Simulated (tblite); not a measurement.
**GFN2-xTB run of AlSiH5O (SMILES [AlH2][O][SiH3])**

What is the energy change on altering one bond length of AlSiH5O at GFN2-xTB? 

Program for the calculation: tblite 0.8.0.

18 further runs of the same task are left out: 18 set aside as unsound or not needed.

**1. The molecule**

AlSiH5O: 8 atoms, total charge 0, spin state singlet. SMILES: `[AlH2][O][SiH3]`. Geometry: a GFN2-xTB relaxation, a rough one for these elements and not checked as a minimum.

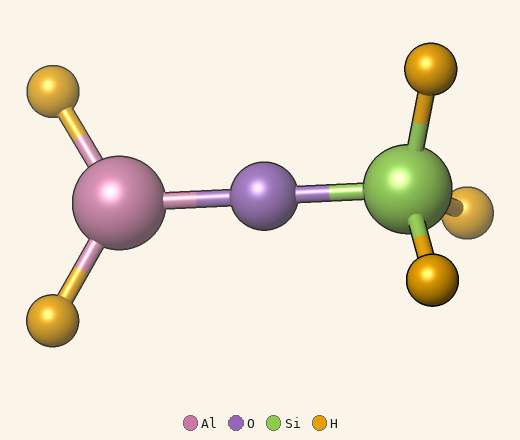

The structure, seen from a chosen angle (aluminium pink, oxygen purple, silicon green, hydrogen amber).

**2. Energy and gradient at GFN2-xTB**

Contents of calc.py:

```python
"""GFN2-xTB energy and gradient with ASE"""
import json
import numpy as np
from ase import Atom, Atoms
from tblite.ase import TBLite
from ase.units import Hartree
from ase.units import Debye

mol = Atoms([
    Atom("Al", (-0.989970, 1.055190, -1.116810)),
    Atom("O", (-0.091110, 0.094570, -0.095380)),
    Atom("Si", (0.802730, -0.856120, 0.907170)),
    Atom("H", (-2.402650, 0.619600, -1.527150)),
    Atom("H", (-0.399890, 2.370300, -1.641880)),
    Atom("H", (1.590360, -1.738590, 0.044820)),
    Atom("H", (-0.150820, -1.593200, 1.735510)),
    Atom("H", (1.641350, 0.048250, 1.693720)),
])
start = mol.get_positions()

mol.calc = TBLite(method="GFN2-xTB", charge=0, accuracy=0.1, spin_polarization=1.0)
print(f"E: {mol.get_potential_energy() / Hartree:.6f} Eh")
print(f"Dipole: {np.linalg.norm(mol.get_dipole_moment()) / Debye:.4f} D")
for a, q in zip(mol, mol.get_charges()):
    print(f"{a.symbol}{a.index + 1} {q:+.4f}")
print("Forces (eV/angstrom):")
for a, F in zip(mol, mol.get_forces()):
    print(f"{a.symbol:<2} {F[0]:11.6f} {F[1]:11.6f} {F[2]:11.6f}")
json.dump(dict(energy=mol.get_potential_energy(), forces=mol.get_forces().tolist(), dipole=mol.get_dipole_moment().tolist(), charges=mol.get_charges().tolist(),
               symbols=mol.get_chemical_symbols(), start=start.tolist(), final=mol.positions.tolist()), open("results.json", "w"))
```

Launch:

```
$ python calc.py
```

Standard output:

```text
------------------------------------------------------------
  cycle        total energy    energy error   density error
------------------------------------------------------------
      1     -9.299029785363  -9.3672094E+00   4.8987407E-01
      2     -9.525073244275  -2.2604346E-01   3.2413977E-01
      3     -9.534688336371  -9.6150921E-03   7.1186077E-02
      4     -9.542628041708  -7.9397053E-03   1.8800224E-02
      5     -9.542766878390  -1.3883668E-04   5.0670142E-03
      6     -9.542803670738  -3.6792348E-05   2.4714714E-03
      7     -9.542814541523  -1.0870785E-05   6.4127432E-04
      8     -9.542814206426   3.3509715E-07   6.6308683E-04
      9     -9.542814636242  -4.2981619E-07   1.8872587E-04
     10     -9.542814673405  -3.7162925E-08   6.7169104E-05
     11     -9.542814718714  -4.5309486E-08   8.1109331E-06
     12     -9.542814718722  -7.3079320E-12   5.2211547E-06
     13     -9.542814718728  -6.4925842E-12   5.9598423E-07
------------------------------------------------------------

 total:                                   0.009 sec
E: -9.542815 Eh
Dipole: 0.9505 D
Al1 +0.4246
O2 -0.4270
Si3 +0.5257
H4 -0.1406
H5 -0.1407
H6 -0.0830
H7 -0.0793
H8 -0.0796
Forces (eV/angstrom):
Al   -0.001444   -0.000579   -0.004454
O    -0.004494    0.006269   -0.006394
Si    0.017458   -0.012823    0.011939
H     0.001738    0.000894    0.001150
H    -0.001097   -0.000035    0.000330
H    -0.007595    0.008800    0.002254
H     0.000809    0.002336   -0.000916
H    -0.005375   -0.004862   -0.003909
```

Run time: 0.3 s. Hardware: 1 thread of Intel Xeon at 2.70GHz, shared host.

**3. The distorted shape**

Contents of calc.py:

```python
import json
import numpy as np
from tblite.interface import Calculator
from tblite.interface import symbols_to_numbers

geometry = """
Al    -0.846931     1.165757    -1.241066
O      0.051929     0.205137    -0.219636
Si     0.945769    -0.745553     0.782914
H     -2.259611     0.730167    -1.651406
H     -0.256851     2.480867    -1.766136
H      1.733399    -1.628023    -0.079436
H     -0.150820    -1.593200     1.735510
H      1.784389     0.158817     1.569464
"""
lines = [l.split() for l in geometry.strip().splitlines()]
symbols = [l[0] for l in lines]
numbers = np.array(symbols_to_numbers(symbols))
positions = np.array([l[1:4] for l in lines], float) / 0.52917721

calculator = Calculator("GFN2-xTB", numbers, positions, charge=0, uhf=0)
calculator.set("accuracy", 0.1)
calculator.add("spin-polarization", 1.0)
wfn = calculator.singlepoint()

print(f"Energy: {wfn.get('energy') * 27.211386:.8f} eV")
eps = np.atleast_2d(wfn.get("orbital-energies")) * 27.211386
occ = np.atleast_2d(wfn.get("orbital-occupations"))
filled = occ.sum(axis=0) if eps.shape[0] == 1 else occ[0]
homo = np.nonzero(filled > 0.5)[0].max()
print(f"HOMO {eps[0, homo]:.4f} eV")
if homo + 1 < eps.shape[1]:
    print(f"LUMO {eps[0, homo + 1]:.4f} eV, gap {eps[0, homo + 1] - eps[0, homo]:.4f} eV")
mu = wfn.get("dipole") * 2.541746
print(f"dipole: {np.linalg.norm(mu):.4f} D, components " + " ".join(f"{c:.4f}" for c in mu))
q = wfn.get("charges")
g = wfn.get("gradient")
print("atom     charge      dE/dx        dE/dy        dE/dz   (Eh/bohr)")
for i, s in enumerate(symbols):
    print(f"{s:<2}{i + 1:<3} {q[i]:9.4f} {g[i, 0]:12.7f} {g[i, 1]:12.7f} {g[i, 2]:12.7f}")
print(f"gradient norm {np.linalg.norm(g):.6f} Eh/bohr")
out = {k: np.asarray(wfn.get(k)).tolist() for k in ("energy", "gradient", "charges", "dipole", "orbital-energies", "orbital-occupations")}
out.update(symbols=symbols, positions=(positions * 0.529177210903).tolist())
json.dump(out, open("results.json", "w"))
```

Launch:

```
$ python calc.py
```

Standard output:

```text
------------------------------------------------------------
  cycle        total energy    energy error   density error
------------------------------------------------------------
      1     -9.277899608777  -9.3381747E+00   4.9137230E-01
      2     -9.514980924749  -2.3708132E-01   3.2655707E-01
      3     -9.524050236248  -9.0693115E-03   7.9066100E-02
      4     -9.532431228662  -8.3809924E-03   1.8505687E-02
      5     -9.532722600190  -2.9137153E-04   9.9461163E-03
      6     -9.532859082014  -1.3648182E-04   2.9730042E-03
      7     -9.532867146758  -8.0647444E-06   9.6524729E-04
      8     -9.532866515118   6.3163993E-07   8.3136948E-04
      9     -9.532867806209  -1.2910901E-06   1.9590697E-04
     10     -9.532867716161   9.0047800E-08   1.2542559E-04
     11     -9.532867819980  -1.0381916E-07   1.5460783E-05
     12     -9.532867820666  -6.8611605E-10   9.9508180E-06
     13     -9.532867820641   2.4868996E-11   3.5165809E-06
     14     -9.532867820707  -6.5615069E-11   4.7063414E-07
------------------------------------------------------------

 total:                                   0.009 sec
Energy: -259.40254596 eV
HOMO -11.0681 eV
LUMO -6.1507 eV, gap 4.9174 eV
dipole: 0.9644 D, components 0.8803 -0.2745 0.2827
atom     charge      dE/dx        dE/dy        dE/dz   (Eh/bohr)
Al1      0.4258    0.0006730    0.0000777    0.0000864
O 2     -0.4246   -0.0010231    0.0017838   -0.0018961
Si3      0.5346    0.0218718    0.0161689   -0.0181536
H 4     -0.1402   -0.0001836   -0.0001986    0.0001286
H 5     -0.1404   -0.0000427   -0.0000440    0.0000301
H 6     -0.0729    0.0017463    0.0003415   -0.0009710
H 7     -0.1128   -0.0247532   -0.0190535    0.0213257
H 8     -0.0694    0.0017114    0.0009242   -0.0005502
gradient norm 0.050165 Eh/bohr
```

It took 0.22 s on 1 thread of Intel Xeon at 2.70GHz, shared host.

**4. Outcome**

Level: GFN2-xTB.

```
                                                          quantity        value
                                         first shape: total energy  -9.54281 Eh
                                        first shape: dipole moment       0.95 D
                             first shape: largest force on an atom   0.025 eV/Å
                                     distorted shape: total energy  -9.53287 Eh
                                    distorted shape: dipole moment       0.96 D
                                      distorted shape: HOMO energy    -11.07 eV
                                      distorted shape: LUMO energy     -6.15 eV
                                    distorted shape: HOMO–LUMO gap      4.92 eV
                         distorted shape: largest force on an atom   1.945 eV/Å
energy change with the Si3–H7 bond stretched from 1.462 to 1.682 Å     0.271 eV
```

**Reading.** With the Si3–H7 bond stretched from 1.462 to 1.682 Å the energy rises by 0.27 eV (26.1 kJ/mol). Mulliken charges (distorted shape) run from -0.42 on O2 to +0.53 on Si3.
